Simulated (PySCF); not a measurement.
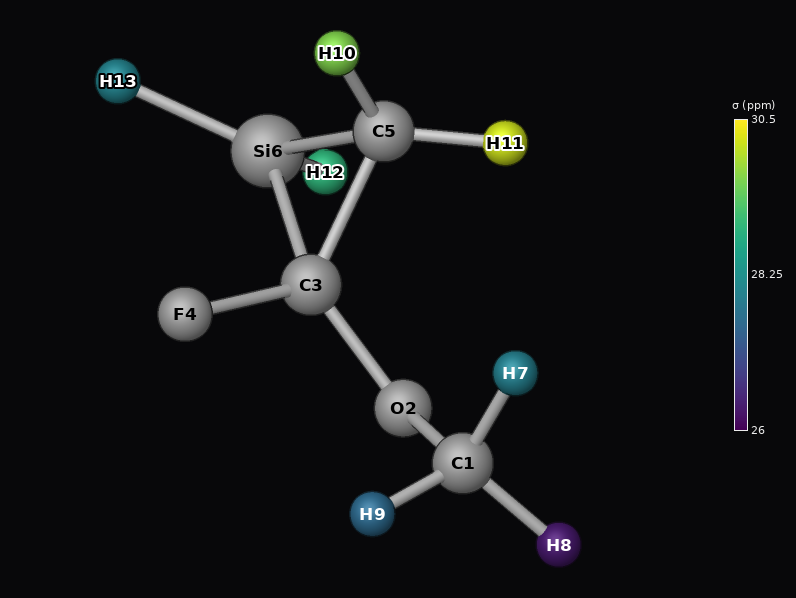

Atoms are coloured by their isotropic NMR shieldings (H only, the others grey). Geometry: a frame of a GFN2-xTB molecular-dynamics simulation, not a minimum. Method: GIAO PBE0/pcSseg-1 NMR shielding, non-relativistic, gas phase (PySCF 2.14.0).

List the isotropic NMR shieldings of the H atoms.

| atom | σ (ppm) |
| --- | --- |
| H7 | 27.94 |
| H8 | 26.33 |
| H9 | 27.56 |
| H10 | 29.65 |
| H11 | 30.15 |
| H12 | 28.94 |
| H13 | 28.01 |

Run time: the PBE0/pcSseg-1 NMR shielding run behind this (13 atoms in its input) took 20 s of wall time on one thread (processor not recorded).
